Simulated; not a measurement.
GeH$_{3}$OCl$_{2}$F: several calculations on one system

## 1. Relaxation

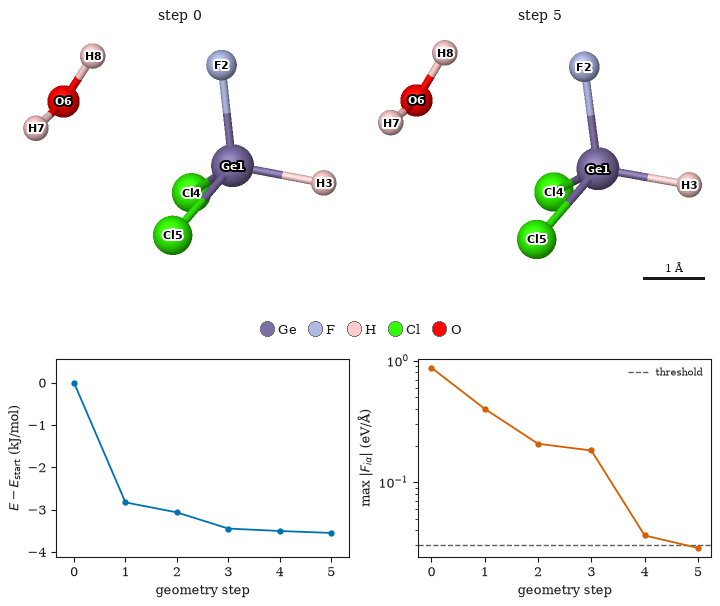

First and last geometry of a relaxation of GeH3OCl2F, with the history of the run. A ball-and-stick model, seen from a free direction.

The run was meant to prepare an end point of a later path (reaction) calculation, from a guessed geometry; whether the relaxed structure still is that end point isn't judged here.

Method: RKS PBE0-D4/def2-mTZVP. (no spin polarisation; force threshold 0.03 eV/Å; at most 50 steps)

Question: What do the curves and the structures tell?

Answer: It converged. The largest move after the best rigid fit is that of H8, 0.16 Å. Largest moves by element: H 0.16 Å, O 0.12 Å, Ge 0.10 Å, Cl 0.10 Å, F 0.05 Å. Near-neighbour distances that change, for instance: Ge1–F2 1.707 → 1.732 Å, O6–H8 0.984 → 0.965 Å, Ge1–Cl5 2.137 → 2.131 Å. Bond angles that change, for instance: F2–Ge1–Cl4 112.2° → 109.6°, H3–Ge1–Cl4 108.5° → 110.6°. Over 5 geometry steps the energy falls by 3.55 kJ/mol. The largest force component goes from 0.87 to 0.029 eV/Å.

```json
{"step": "0", "E − E(0), kJ/mol": "0.00", "largest force component, eV/Å": "0.8748"}
{"step": "1", "E − E(0), kJ/mol": "-2.83", "largest force component, eV/Å": "0.4010"}
{"step": "2", "E − E(0), kJ/mol": "-3.06", "largest force component, eV/Å": "0.2067"}
{"step": "3", "E − E(0), kJ/mol": "-3.44", "largest force component, eV/Å": "0.1821"}
{"step": "4", "E − E(0), kJ/mol": "-3.50", "largest force component, eV/Å": "0.0363"}
{"step": "5", "E − E(0), kJ/mol": "-3.55", "largest force component, eV/Å": "0.0286"}
```

## 2. Relaxation

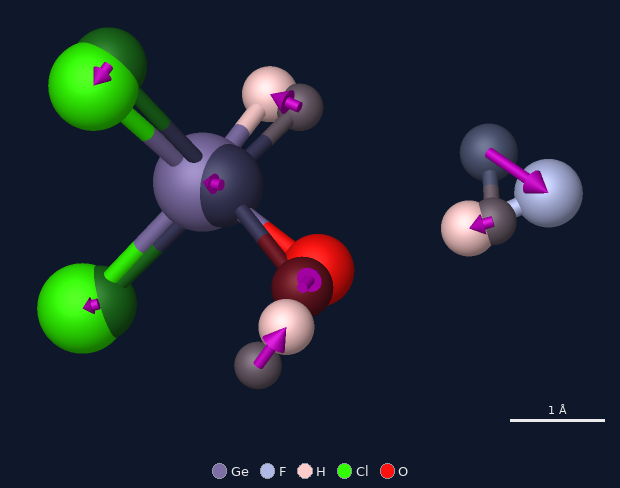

A relaxation of GeH$_{3}$OCl$_{2}$F. The starting structure is drawn faded, the final one solid; purple arrows show the displacements, at their true length. The two geometries are superimposed by the best rigid fit.

The picture is a ball-and-stick view, seen at a tilt.

The run was meant to prepare an end point of a later path (reaction) calculation, from a guessed geometry; whether the relaxed structure still is that end point isn't judged here.

Computed with RKS PBE0-D4/def2-mTZVP.

Input
```yaml
crystal:
  periodic: [false, false, false]
  atoms:
    - { symbol: Ge, position_ang: [-0.50863, -0.03301, -0.409572] }
    - { symbol: F, position_ang: [0.115927, 0.175313, 2.408118] }
    - { symbol: H, position_ang: [0.868958, -0.096658, 0.207124] }
    - { symbol: Cl, position_ang: [-0.721961, 1.789443, -1.519482] }
    - { symbol: Cl, position_ang: [-0.772904, -1.67744, -1.778242] }
    - { symbol: O, position_ang: [-1.88529, -0.145483, 0.697431] }
    - { symbol: H, position_ang: [-2.611809, -0.655252, 0.314589] }
    - { symbol: H, position_ang: [-0.777692, 0.013387, 2.594533] }
basis:
  gaussian: { orbitals: def2-mTZVP }
hamiltonian:
  xc: pbe0
  dispersion: d4
relax:
  f_tol: 0.03
  max_steps: 50
output:
  orbitals: {}
```

Command:
```bash
dft run input.yaml --threads 4 --pin off --max-ram 5120MiB --backend cpu --events-out ev --progress --plain --runs-dir out
```

Q: What happened in the run?

A: F2 moves most after the best rigid fit: 0.88 Å. Largest moves by element: F 0.88 Å, H 0.54 Å, O 0.45 Å, Cl 0.28 Å, Ge 0.25 Å. Among the contacts that change: Ge1–Cl5 2.156 → 2.135 Å, F2–H8 0.927 → 0.942 Å, Ge1–Cl4 2.144 → 2.135 Å, Ge1–H3 1.511 → 1.519 Å. Bond angles that change, for instance: H3–Ge1–O6 116.8° → 107.3°, Cl5–Ge1–O6 104.7° → 108.2°, Ge1–O6–H7 111.7° → 115.1°. Among other motions, groups turn about Ge1–O6 by about 40°. The energy falls by 0.226 eV in 10 accepted moves (12 points after the start). Largest force component: 0.37 eV/Å at the start, 0.012 eV/Å at the end. The line search rejected the trial steps at points 3, 6 of the run, counted from 0. Cost: 28 s on 4 threads of Arm Neoverse V2, with other jobs on the host, peak memory 0.36 GiB.

Limits of the set-up: the start holds two separate molecules, 2.2 Å apart at their closest, whose relative position is a soft coordinate.

## 3. Path

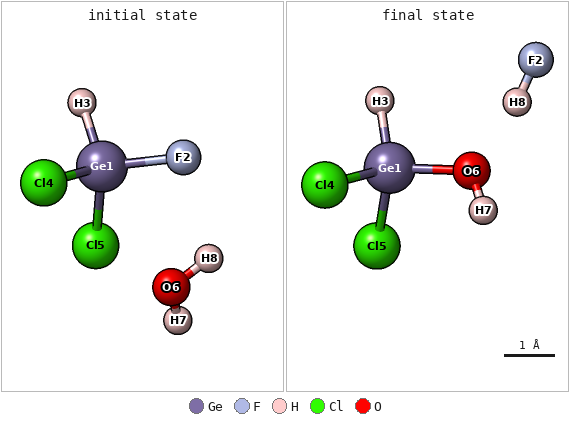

The two relaxed end points of a path for GeH3OCl2F, made up at the start of GeHCl2F and H$_{2}$O. The picture is a ball-and-stick view, seen from a free direction.

Level of theory: RKS PBE0-D4/def2-mTZVP.

Run with 5 movable images; climbing image; force threshold 0.03 eV/Å; iteration limit 60.

Start:
```xyz
8

Ge    0.3548    0.0545   -0.2115
F     0.2091   -0.0076    1.5128
H     1.8489    0.0232   -0.5206
Cl   -0.5178    1.8452   -0.9343
Cl   -0.5763   -1.6828   -1.0224
O    -2.5819    0.0452    1.0234
H    -2.9580   -0.8213    0.8352
H    -2.0721   -0.0861    1.8321
```

End:
```xyz
8

Ge   -0.3364   -0.0804   -0.5955
F    -0.6354    0.0824    3.1649
H     1.0495   -0.0620    0.0272
Cl   -0.7937    1.7281   -1.6343
Cl   -0.5937   -1.7011   -1.9614
O    -1.5040   -0.2781    0.7248
H    -2.4310   -0.2556    0.4579
H    -1.0486   -0.0630    2.3309
```

Question: Predict the minimum-energy path and its barrier.

Answer: Forward barrier 0.81 eV, backward barrier 0.76 eV, with image 3 at the top; the reaction energy is +0.05 eV. Breaking: Ge1–F2 (1.73 → 2.09 at the top → 3.78 Å), O6–H8 (0.96 → 1.13 at the top → 1.68 Å). Forming: F2–H8 (2.30 → 1.24 at the top → 0.94 Å), Ge1–O6 (3.19 → 1.92 at the top → 1.77 Å). The band is converged. At the top, the vibrational analysis gives one imaginary mode (669i cm⁻¹), as a transition state must have.

Energies of the converged images:

| image | path (Å) | E (eV) |
| --- | --- | --- |
| 0 | 0.00 | 0.000 |
| 1 | 0.87 | 0.127 |
| 2 | 1.74 | 0.384 |
| 3 | 2.61 | 0.808 |
| 4 | 3.64 | 0.132 |
| 5 | 4.66 | 0.056 |
| 6 | 5.69 | 0.048 |

The geometry at the top of the path:

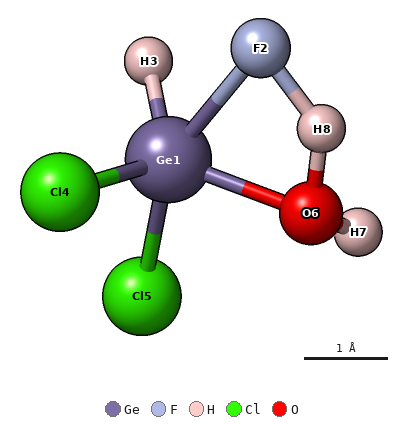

Limits of the set-up: the start holds two separate molecules, 2.3 Å apart at their closest, whose relative position is a soft coordinate.
